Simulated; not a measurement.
# Where the states of glassy Na₂Si₄O₉ lie

Glassy Na₂Si₄O₉. The cell has 165 atoms. It was melted and quenched with a classical force field, then relaxed with the functional used here. An RPBE calculation by the program (a plane-wave cutoff of 420 eV and the Γ point alone). The curves show what each element contributes.

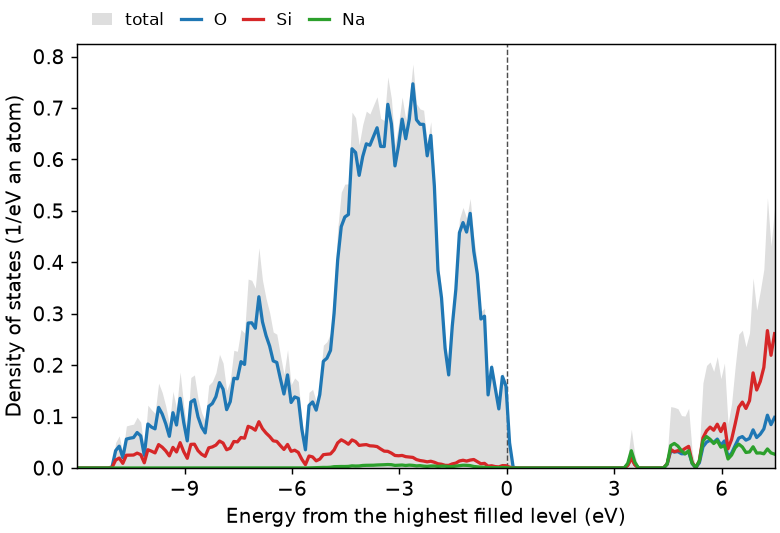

Filled and empty levels are 3.5 eV apart. Only the Γ point was run; other k-points may narrow this a little. The uppermost 1.5 eV of filled states are almost all O p. Above the gap the curves fall short of the total, since atomic orbitals describe the empty states only in part. The lone peak at 3.5 eV is a single level: the Γ point catches only the bottom of that band, and more k-points would fill the empty stretch above it. RPBE as a rule gives too small a gap. This cell is one sample of the disorder; single levels at the edges of the gap, and with them its width, differ from sample to sample.

Run time: 23 s on 4 threads of AMD EPYC 9R45 (Zen 5), shared host (SCF and DOS, RPBE, Na2Si4O9, 165 atoms, k-mesh 1×1×1, cutoff 420 eV).
